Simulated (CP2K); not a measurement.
# CH7BSSi (SMILES BSC[SiH3]), step by step

Wanted: a structure relaxation (GFN1-xTB), then the harmonic vibrations of CH7BSSi. 

The calculation is run with CP2K 2026.2.

2 further runs of the same task are left out: 2 that didn't finish.

### 1 Starting point

The species is CH7BSSi (11 atoms), meant as a singlet with charge 0. As SMILES, `BSC[SiH3]`. The coordinates come from a GFN2-xTB relaxation. This is one conformer, not always the lowest. The run starts from this shape.

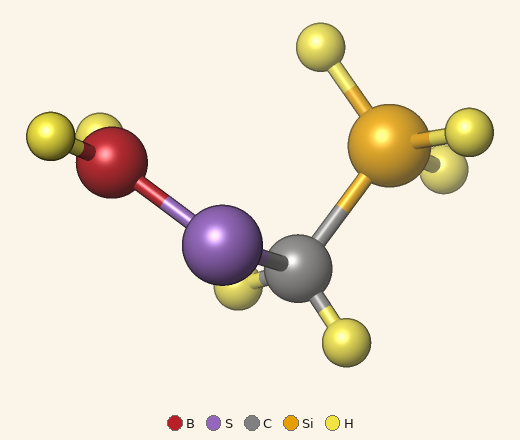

The structure, seen from a chosen angle (boron red, sulfur purple, carbon grey, silicon amber, hydrogen yellow).

### 2 A structure relaxation at GFN1-xTB (run 1)

Contents of qs.inp:

```
&GLOBAL
 PROJECT_NAME qs
 RUN_TYPE GEO_OPT
 PRINT_LEVEL LOW
&END
&FORCE_EVAL
 METHOD QS
 &DFT
  &QS
   METHOD XTB
   EPS_DEFAULT 1.0E-10
   &XTB
    GFN_TYPE 1
    CHECK_ATOMIC_CHARGES F
   &END
  &END
  &POISSON
   PERIODIC NONE
   POISSON_SOLVER ANALYTIC
  &END
  ! SCF settings
  &SCF
   SCF_GUESS ATOMIC
   EPS_SCF 1.0E-07
   MAX_SCF 100
   ADDED_MOS 2
   &DIAGONALIZATION
    ALGORITHM STANDARD
   &END
   &MIXING
    METHOD BROYDEN_MIXING
    ALPHA 0.4
    NBUFFER 8
   &END
   &SMEAR ON
    METHOD FERMI_DIRAC
    ELECTRONIC_TEMPERATURE [K] 300
   &END
  &END
  &PRINT
   &MOMENTS
    PERIODIC F
    REFERENCE COM
    MAX_MOMENT 1
   &END
   &MULLIKEN OFF
   &END
   &HIRSHFELD OFF
   &END
  &END
 &END
 ! structure
 &SUBSYS
  ! box in angstrom
  &CELL
   ABC 13.2 15.8 13.5
   PERIODIC NONE
  &END
  &COORD
   SCALED T
   B    0.45138864   0.60949430   0.57532815
   S    0.57070909   0.56420190   0.56089704
   C    0.54720076   0.44982025   0.56881407
   Si   0.49873485   0.40720443   0.44564074
   H    0.44695379   0.68321962   0.57291333
   H    0.38039091   0.56678987   0.58842963
   H    0.61960909   0.42172405   0.58876593
   H    0.49456212   0.43910253   0.62941852
   H    0.40525379   0.45163797   0.41942074
   H    0.57650303   0.42189873   0.37058148
   H    0.47899545   0.31678038   0.45936963
  &END
 &END
&END
&MOTION
 &GEO_OPT
  OPTIMIZER BFGS
  MAX_ITER 100
  MAX_FORCE 1.0E-04
  RMS_FORCE 6.7E-05
 &END
 &PRINT
  &TRAJECTORY
   &EACH
    GEO_OPT 1
   &END
  &END
  &FORCES ON
   &EACH
    GEO_OPT 1
   &END
  &END
  &RESTART OFF
  &END
  &RESTART_HISTORY OFF
  &END
 &END
&END
```

Run with:

```
$ OMP_NUM_THREADS=1 cp2k.psmp qs.inp > qs.out
```

Standard output:

```text
CP2K| version string:                                       CP2K version 2026.2
[...]
 GLOBAL| Method name                                                        CP2K
[...]
 GLOBAL| Run type                                                        GEO_OPT
[...]
                             - Atoms:                                         11
[...]
                             - Spherical basis functions:                     40
[...]
 Number of electrons:                                                         24
[...]
     1 NoMix/Diag. 0.40E+00    0.0     0.38846964       -12.8118125767 -1.28E+01
[...]
  *** SCF run converged in    55 steps ***
[...]
 ENERGY| Total FORCE_EVAL ( QS ) energy [hartree]            -12.830313520001098
[...]
 OPT| Step number                                                              0
[...]
 OPT| Total energy [hartree]                                      -12.8303135200
[...]
 OPT| Step number                                                             43
[...]
 OPT| Total energy [hartree]                                      -12.8379059387
[...]
 OPT| Step number                                                             44
[...]
 OPT| Total energy [hartree]                                      -12.8379060564
[...]
 ***                    GEOMETRY OPTIMIZATION COMPLETED                      ***
[...]
    25 Broy./Diag. 0.40E+00    0.0     0.00000007       -12.8379061010 -1.53E-08
  *** SCF run converged in    25 steps ***
[...]
  Fermi energy:                                                -0.30364214496700
[...]
 TB_DIPOLE| Moment [Debye]          0.02011657       0.42567615       0.93374546
 TB_DIPOLE| Derivative [a.u.]       0.00000000       0.00000000       0.00000000
 ENERGY| Total FORCE_EVAL ( QS ) energy [hartree]            -12.837906100993260
[...]
```

Wall time 2.8 s (1 thread of Arm Neoverse V1, shared host).

The path in brief:

```tsv
step	energy from the first frame kept (eV)	largest force (eV/Å)
1	0.0000	0.2028
3	-0.0329	0.2211
5	-0.0666	0.3335
7	-0.0964	0.1775
9	-0.1132	0.1874
11	-0.1259	0.1780
13	-0.1324	0.0672
15	-0.1352	0.0791
17	-0.1384	0.1009
19	-0.1451	0.1981
21	-0.1535	0.0977
23	-0.1595	0.1960
25	-0.1641	0.1316
27	-0.1666	0.0552
29	-0.1678	0.0552
31	-0.1689	0.0400
33	-0.1697	0.0400
35	-0.1700	0.0286
37	-0.1701	0.0200
39	-0.1701	0.0065
41	-0.1702	0.0078
43	-0.1702	0.0058
45	-0.1702	0.0030
```

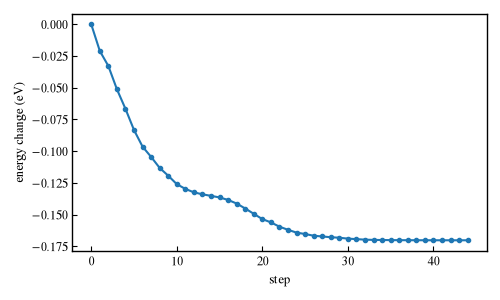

Energy along the run.

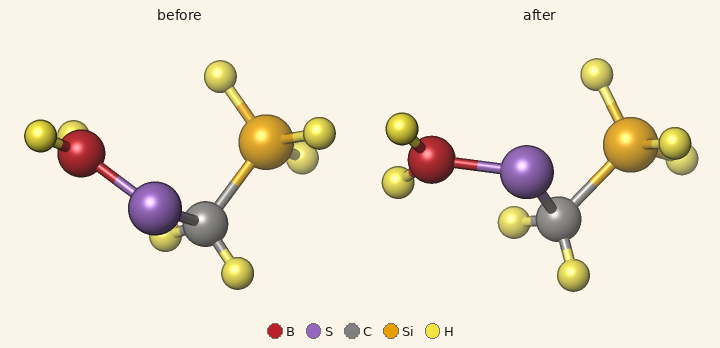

Before and after, at one scale.

After the run. Bond lengths: B1–S2 1.758 Å, S2–C3 1.851 Å, C3–Si4 1.895 Å, B1–H5 1.182 Å, B1–H6 1.184 Å, C3–H7 1.091 Å, C3–H8 1.091 Å, Si4–H9 1.448 Å, Si4–H10 1.448 Å, Si4–H11 1.463 Å. Some angles: B1–S2–C3 106.6°, S2–C3–Si4 86.3°, S2–B1–H5 116.1°, S2–B1–H6 122.9°, S2–C3–H7 108.0°, S2–C3–H8 110.3°, Si4–C3–H7 120.9°, Si4–C3–H8 120.9°, C3–Si4–H9 110.3°, C3–Si4–H10 110.3°.

### 3 Vibrational wavenumbers at GFN1-xTB (run 2)

Contents of run.inp:

```
&GLOBAL
  PROJECT run
  RUN_TYPE VIBRATIONAL_ANALYSIS
  PRINT_LEVEL LOW
&END GLOBAL
&FORCE_EVAL
  METHOD QUICKSTEP
  &DFT
    &QS
      METHOD XTB
      EPS_DEFAULT 1.0E-10
      &XTB
        GFN_TYPE 1
        CHECK_ATOMIC_CHARGES F
      &END XTB
    &END QS
    &POISSON
      PERIODIC NONE
      POISSON_SOLVER ANALYTIC
    &END POISSON
    &SCF
      SCF_GUESS ATOMIC
      EPS_SCF 1.0E-08
      MAX_SCF 100
      ADDED_MOS 2
      &DIAGONALIZATION
        ALGORITHM STANDARD
      &END DIAGONALIZATION
      &MIXING
        METHOD BROYDEN_MIXING
        ALPHA 0.4
        NBUFFER 8
      &END MIXING
      &SMEAR ON
        METHOD FERMI_DIRAC
        ELECTRONIC_TEMPERATURE [K] 300
      &END SMEAR
    &END SCF
    &PRINT
      &MOMENTS
        PERIODIC F
        REFERENCE COM
        MAX_MOMENT 1
      &END MOMENTS
      &MULLIKEN OFF
      &END MULLIKEN
      &HIRSHFELD OFF
      &END HIRSHFELD
    &END PRINT
  &END DFT
  &SUBSYS
    &CELL
      ABC 12.5 15.9 13.8
      PERIODIC NONE
    &END CELL
    &COORD
      SCALED T
      B    0.44629936   0.61507148   0.56769069
      S    0.53431528   0.55143638   0.50066656
      C    0.52641896   0.44469443   0.55373888
      Si   0.50428896   0.40598601   0.42543388
      H    0.43944480   0.68593896   0.54252409
      H    0.39855960   0.59030299   0.63603779
      H    0.60144040   0.43230903   0.59160192
      H    0.46237552   0.44176142   0.60738649
      H    0.40217800   0.43523802   0.38918598
      H    0.59262888   0.43097538   0.36396221
      H    0.50101936   0.31406104   0.42145547
    &END COORD
  &END SUBSYS
&END FORCE_EVAL
&VIBRATIONAL_ANALYSIS
  DX 0.01
  INTENSITIES T
  NPROC_REP 1
  &PRINT
    &PROGRAM_RUN_INFO ON
    &END PROGRAM_RUN_INFO
  &END PRINT
&END VIBRATIONAL_ANALYSIS
```

Run with:

```
$ OMP_NUM_THREADS=1 cp2k.psmp -i run.inp -o run.out
```

Standard output:

```text
CP2K| version string:                                       CP2K version 2026.2
[...]
 GLOBAL| Method name                                                        CP2K
[...]
 GLOBAL| Run type                                           VIBRATIONAL_ANALYSIS
[...]
                             - Atoms:                                         11
[...]
                             - Spherical basis functions:                     40
[...]
  Dipole moment [Debye]
    X=    0.00015501 Y=   -0.00390058 Z=   -0.01081792     Total=     0.01150069
 VIB|
[...]
 VIB|Frequency (cm^-1)  5.4097628496E+01    1.8659997495E+02    2.4008375177E+02
 VIB|IR int (KM/Mole)   1.6699172429E-01    7.6703595600E+00    3.9788030523E+00
[...]
 VIB|Frequency (cm^-1)  2.2325142071E+03    2.2427021967E+03    2.5417338349E+03
 VIB|IR int (KM/Mole)   3.1750938063E+01    8.5994283084E+01    9.5496137195E+01
[...]
 VIB|Frequency (cm^-1)  2.5884225095E+03    3.0092845617E+03    3.0296592531E+03
 VIB|IR int (KM/Mole)   9.2430543306E+01    1.8366787378E+00    1.9673640465E+00
[...]
```

Wall time 5.1 s (1 thread of Arm Neoverse V1, shared host); peak memory 0.17 GiB.

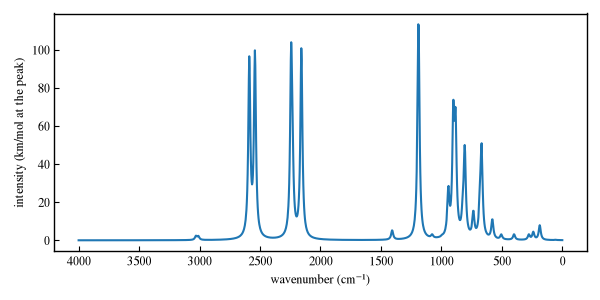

Harmonic infrared spectrum, unscaled, lines broadened by 10 cm⁻¹.

### 4 Summary of results

```
                                                  quantity          value
                  run 1, GFN1-xTB: total energy at the end   -12.83791 Eh
run 1, GFN1-xTB: dipole moment (from atomic charges alone)         1.03 D
                        run 1, GFN1-xTB: dispersion energy  -10.47 kJ/mol
               run 2, GFN1-xTB: lowest harmonic wavenumber        54 cm⁻¹
              run 2, GFN1-xTB: highest harmonic wavenumber      3030 cm⁻¹
                        run 2, GFN1-xTB: zero-point energy   191.1 kJ/mol
```

What this shows: The dipole (run 1, GFN1-xTB) comes from point charges on the atoms alone, without atomic dipoles, so it is partial. The optimisation (run 1, GFN1-xTB) took 44 steps and changed the energy by -0.207 eV. All 27 modes (run 2, GFN1-xTB) are real, so the shape is a minimum at this level.
